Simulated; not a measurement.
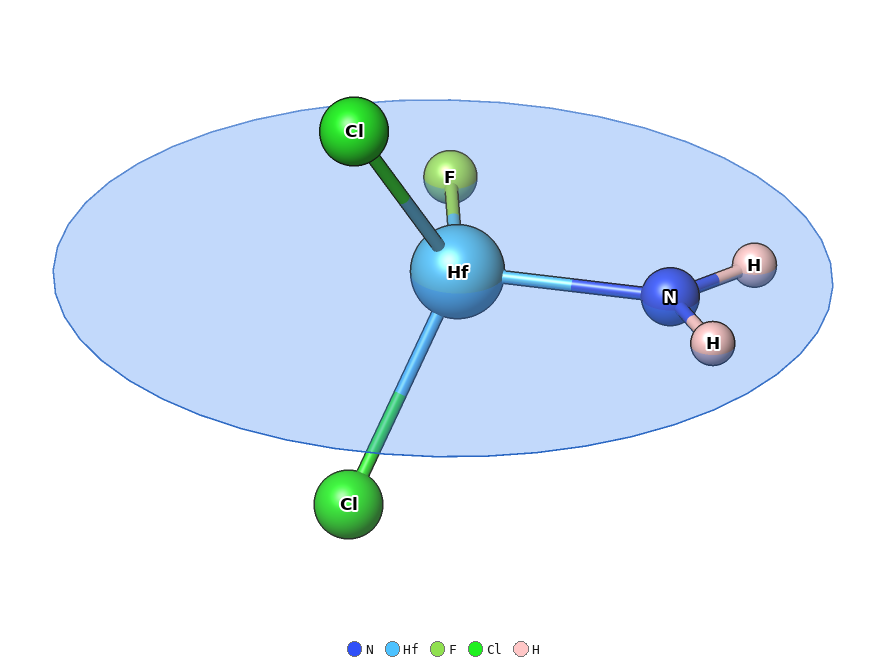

All proper rotation axes (lines) and mirror planes (discs) of the structure are drawn in. Atoms fade into the background with distance from the viewer. Charge 0, singlet. The geometry was computed by an optimisation with PBE-D4/def2-SVP. No frequency run is at hand to confirm it as a minimum.

> Name the symmetry elements and the point group.

It has 1 mirror plane. Point group Cs. The group has 2 operations. The geometry is achiral, and symmetry allows a dipole moment.

A run of the calculation behind this (7 atoms in its input) needed 40 s of wall time on 4 threads of Intel Xeon Platinum 8259CL. The host was shared, and the program was a development build.
